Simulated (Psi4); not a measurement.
Run report: Si2H2OF2 (charge +1), single-point calculation (part 1 of 2)

System: Si2H2OF2, charge +1, multiplicity 2.
Method: CCSD/def2-SVP, UHF (Psi4 1.11).

The geometry is that of the parent species in another charge or spin state. The geometry comes from this level: PBE0-D4/def2-TZVP.

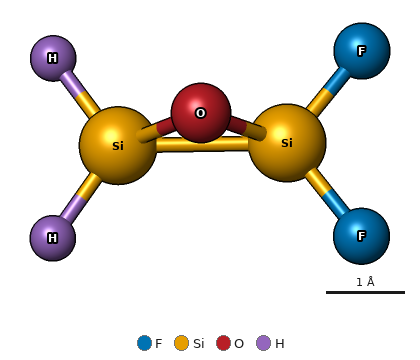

*The structure as given in the input (ball-and-stick view, seen at a tilt).*

Bond lengths as drawn: F–Si 1.58 Å, H–Si 1.48 Å, O–Si 1.65 to 1.72 Å and Si–Si 2.17 Å.

### The input (f2h2osi2.py)
```python
import psi4

psi4.set_memory('2200 MB')
psi4.set_num_threads(1)
psi4.core.set_output_file('run.log', False)

with open('f2h2osi2.xyz') as f:
    atoms = ''.join(f.readlines()[2:])
m = psi4.geometry('1 2\n' + atoms + 'symmetry c1')

options = {'reference': 'uhf', 'puream': True, 'e_convergence': 1e-09, 'd_convergence': 1e-08, 'scf_type': 'pk', 'num_frozen_docc': 13, 'maxiter': 100}
psi4.set_options(options)

E = psi4.energy('ccsd/def2-SVP', molecule=m)
print(f'ccsd/def2-SVP energy: {E:.10f} Eh')
```

### File f2h2osi2.xyz
```
7
F2H2OSi2
F      0.424200    -1.612100     1.693800
Si     0.037900    -1.026000     0.280100
F     -0.194200    -2.288000    -0.639100
O      1.103500     0.077900    -0.322100
Si    -0.304800     1.058600    -0.232800
H     -0.202300     2.188800     0.720000
H     -0.802800     1.532800    -1.545500
```

Run as:
```bash
python f2h2osi2.py
```

### What the program printed
```
=> Loading Basis Set <=

    Name: DEF2-SVP
    Role: ORBITAL
    Keyword: BASIS

         ---------------------------------------------------------
                                   SCF
                              UHF Reference
                        1 Threads,   2098 MiB Core
         ---------------------------------------------------------

  ==> Geometry <==

    Molecular point group: c1
    Full point group: C1

    Geometry (in Angstrom), charge = 1, multiplicity = 2:

       Center              X                  Y                   Z               Mass
    ------------   -----------------  -----------------  -----------------  -----------------
         F            0.303265145192    -1.003077551003     1.556457781707    18.998403162730
         SI          -0.083034854808    -0.416977551003     0.142757781707    27.976926534650
         F           -0.315134854808    -1.678977551003    -0.776442218293    18.998403162730
         O            0.982565145192     0.686922448997    -0.459442218293    15.994914619570
         SI          -0.425734854808     1.667622448997    -0.370142218293    27.976926534650
         H           -0.323234854808     2.797822448997     0.582657781707     1.007825032230
         H           -0.923734854808     2.141822448997    -1.682842218293     1.007825032230

  Running in c1 symmetry.

  Rotational constants: A =      0.19853  B =      0.08163  C =      0.06828 [cm^-1]
  Rotational constants: A =   5951.86790  B =   2447.33876  C =   2046.87966 [MHz]
  Nuclear repulsion =  309.676526440965517

  Charge       = 1
  Multiplicity = 2
  Electrons    = 55
  Nalpha       = 28
  Nbeta        = 27

  ==> Algorithm <==

  SCF Algorithm Type is PK.
  DIIS enabled.
  MOM disabled.
  Fractional occupation disabled.
  Guess Type is SAD.
  Energy threshold   = 1.00e-09
  Density threshold  = 1.00e-08
  Integral threshold = 1.00e-12

  ==> Primary Basis <==

  Basis Set: DEF2-SVP
    Blend: DEF2-SVP
    Number of shells: 40
    Number of basis functions: 88
    Number of Cartesian functions: 93
    Spherical Harmonics?: true
    Max angular momentum: 2

  ==> Integral Setup <==

  Using in-core PK algorithm.
   Calculation information:
      Number of atoms:                   7
      Number of AO shells:              40
      Number of primitives:             82
      Number of atomic orbitals:        93
      Number of basis functions:        88

      Integral cutoff                 1.00e-12
      Number of threads:                 1

  Performing in-core PK
  Using 15338972 doubles for integral storage.
  We computed 279104 shell quartets total.
  Whereas there are 336610 unique shell quartets.

  ==> DiskJK: Disk-Based J/K Matrices <==

    J tasked:                  Yes
    K tasked:                  Yes
    wK tasked:                  No
    Memory [MiB]:             1573
    Schwarz Cutoff:          1E-12

  Minimum eigenvalue in the overlap matrix is 9.0875089756E-03.
  Reciprocal condition number of the overlap matrix is 2.0244729227E-03.
    Using symmetric orthogonalization.

  ==> Pre-Iterations <==

  SCF Guess: Superposition of Atomic Densities via on-the-fly atomic UHF (no occupation information).

   -------------------------
    Irrep   Nso     Nmo
   -------------------------
     A         88      88
   -------------------------
    Total      88      88
   -------------------------

  ==> Iterations <==

                        Total Energy        Delta E     RMS |[F,P]|

   @UHF iter SAD:  -851.66210308404288   -8.51662e+02   0.00000e+00
   @UHF iter   1:  -851.99046922769821   -3.28366e-01   6.32785e-03 DIIS/ADIIS
   @UHF iter   2:  -852.08690602407239   -9.64368e-02   4.58850e-03 DIIS/ADIIS
   @UHF iter   3:  -852.14657707779827   -5.96711e-02   6.43129e-04 DIIS/ADIIS
   @UHF iter   4:  -852.14920264938667   -2.62557e-03   3.34916e-04 DIIS/ADIIS
   @UHF iter   5:  -852.14998078121062   -7.78132e-04   1.58460e-04 DIIS/ADIIS
   @UHF iter   6:  -852.15048070876230   -4.99928e-04   1.18252e-04 DIIS/ADIIS
   @UHF iter   7:  -852.15091557867379   -4.34870e-04   6.62876e-05 DIIS
   @UHF iter   8:  -852.15111247790367   -1.96899e-04   2.27101e-05 DIIS
   @UHF iter   9:  -852.15113155870051   -1.90808e-05   7.85564e-06 DIIS
   @UHF iter  10:  -852.15113324954598   -1.69085e-06   2.42655e-06 DIIS
   @UHF iter  11:  -852.15113337162541   -1.22079e-07   8.75053e-07 DIIS
   @UHF iter  12:  -852.15113338516267   -1.35373e-08   3.35660e-07 DIIS
   @UHF iter  13:  -852.15113338730248   -2.13981e-09   1.36509e-07 DIIS
   @UHF iter  14:  -852.15113338767253   -3.70051e-10   7.56278e-08 DIIS
   @UHF iter  15:  -852.15113338777235   -9.98170e-11   4.32617e-08 DIIS
   @UHF iter  16:  -852.15113338781339   -4.10409e-11   1.90455e-08 DIIS
   @UHF iter  17:  -852.15113338782305   -9.66338e-12   9.46813e-09 DIIS
  Energy and wave function converged.

  ==> Post-Iterations <==

   @Spin Contamination Metric:   1.998247798E-02
   @S^2 Expected:                7.500000000E-01
   @S^2 Observed:                7.699824780E-01
   @S   Expected:                5.000000000E-01
   @S   Observed:                5.000000000E-01

    Orbital Energies [Eh]
    ---------------------

    Alpha Occupied:

       1A    -69.148522     2A    -69.082132     3A    -26.520470
       4A    -26.520463     5A    -20.886876     6A     -6.507067
       7A     -6.452249     8A     -4.621692     9A     -4.617888
      10A     -4.617637    11A     -4.565694    12A     -4.560817
      13A     -4.558933    14A     -1.813556    15A     -1.789530
      16A     -1.654998    17A     -1.054546    18A     -1.009537
      19A     -0.953137    20A     -0.945324    21A     -0.912853
      22A     -0.897751    23A     -0.886443    24A     -0.871336
      25A     -0.850330    26A     -0.842934    27A     -0.729594
      28A     -0.711647

    Alpha Virtual:

      29A     -0.167281    30A     -0.107661    31A     -0.086986
      32A     -0.018367    33A      0.009156    34A      0.062858
      35A      0.093969    36A      0.099367    37A      0.201158
      38A      0.230621    39A      0.267956    40A      0.310716
      41A      0.333452    42A      0.358800    43A      0.370119
      44A      0.373032    45A      0.452772    46A      0.466228
      47A      0.498012    48A      0.505708    49A      0.561946
      50A      0.639879    51A      0.735849    52A      0.798965
      53A      0.816965    54A      0.905261    55A      0.980980
      56A      1.070452    57A      1.074016    58A      1.184338
      59A      1.302284    60A      1.312150    61A      1.327621
      62A      1.355442    63A      1.427716    64A      1.443665
      65A      1.508670    66A      1.582244    67A      1.599377
      68A      1.608868    69A      1.765570    70A      1.807418
      71A      1.871392    72A      2.071790    73A      2.247066
      74A      2.746247    75A      2.754420    76A      2.769121
      77A      3.070687    78A      3.147225    79A      3.207872
      80A      3.212358    81A      3.225419    82A      3.227232
      83A      3.250541    84A      3.342399    85A      3.359248
      86A      3.497054    87A      3.703756    88A      3.812961

    Beta Occupied:

       1A    -69.147009     2A    -69.081068     3A    -26.519191
       4A    -26.519184     5A    -20.864810     6A     -6.504780
       7A     -6.450953     8A     -4.618751     9A     -4.616886
      10A     -4.613070    11A     -4.562071    12A     -4.558435
      13A     -4.557671    14A     -1.809640    15A     -1.785824
      16A     -1.589006    17A     -1.009409    18A     -0.973049
      19A     -0.940074    20A     -0.924233    21A     -0.900209
      22A     -0.877976    23A     -0.867321    24A     -0.851480
      25A     -0.829195    26A     -0.795707    27A     -0.720602

    Beta Virtual:

      28A     -0.302927    29A     -0.128949    30A     -0.080792
      31A     -0.055173    32A     -0.013543    33A      0.025432
      34A      0.085271    35A      0.096891    36A      0.102712
      37A      0.207520    38A      0.244921    39A      0.269897
      40A      0.315386    41A      0.345418    42A      0.367393
      43A      0.383230    44A      0.391436    45A      0.459944
      46A      0.481550    47A      0.500248    48A      0.543827
      49A      0.568779    50A      0.657020    51A      0.743067
      52A      0.812666    53A      0.820017    54A      0.912462
      55A      0.982955    56A      1.082987    57A      1.142101
      58A      1.200830    59A      1.310117    60A      1.314986
      61A      1.330413    62A      1.368676    63A      1.433202
      64A      1.444567    65A      1.511730    66A      1.585943
      67A      1.602643    68A      1.615576    69A      1.767779
      70A      1.810063    71A      1.873861    72A      2.075353
      73A      2.249315    74A      2.773984    75A      2.786087
      76A      2.812679    77A      3.102717    78A      3.180336
      79A      3.209112    80A      3.213732    81A      3.228870
      82A      3.229522    83A      3.264143    84A      3.347637
      85A      3.363390    86A      3.499771    87A      3.707486
      88A      3.814992

    Final Occupation by Irrep:
              A
    DOCC [    27 ]
    SOCC [     1 ]
    NA   [    28 ]
    NB   [    27 ]

  @UHF Final Energy:  -852.15113338782305

   => Energetics <=

    Nuclear Repulsion Energy =            309.6765264409655174
    One-Electron Energy =               -1787.5837579984472541
    Two-Electron Energy =                 625.7560981696586850
    Total Energy =                       -852.1511333878230516

  UHF NO Occupations:
  HONO-2 :   26  A 1.9996158
  HONO-1 :   27  A 1.9911264
  HONO-0 :   28  A 1.0000000
  LUNO+0 :   29  A 0.0088736
  LUNO+1 :   30  A 0.0003842
  LUNO+2 :   31  A 0.0002666
  LUNO+3 :   32  A 0.0002410

Computation Completed

Properties will be evaluated at   0.000000,   0.000000,   0.000000 [a0]

Properties computed using the SCF density matrix

 Multipole Moments:

 ------------------------------------------------------------------------------------
     Multipole            Electronic (a.u.)      Nuclear  (a.u.)        Total (a.u.)
 ------------------------------------------------------------------------------------

 L = 1.  Multiply by 2.5417464519 to convert [e a0] to [Debye]
 Dipole X            :         -0.1714627           -1.1641693           -1.3356320
 Dipole Y            :         -4.8867176            7.1914608            2.3047431
 Dipole Z            :          1.4608679           -1.7743852           -0.3135173
 Magnitude           :                                                    2.6821720

 ------------------------------------------------------------------------------------

	total time  =          2 seconds =       0.03 minutes
 MINTS: Wrapper to libmints.

   Calculation information:
      Number of threads:                 1
      Number of atoms:                   7
      Number of AO shells:              40
      Number of SO shells:              40
      Number of primitives:             82
      Number of atomic orbitals:        93
      Number of basis functions:        88

      Number of irreps:                  1
      Integral cutoff                 1.00e-12
      Number of functions per irrep: [  88 ]

 OEINTS: Overlap, kinetic, potential, dipole, and quadrupole integrals
         stored in file 35.
```

Time and hardware: the Psi4 run behind this (7 atoms in its input) took 49 s of wall time on one thread of Intel Xeon 6975P-C (Granite Rapids). The host was shared with other jobs, which can slow a run.
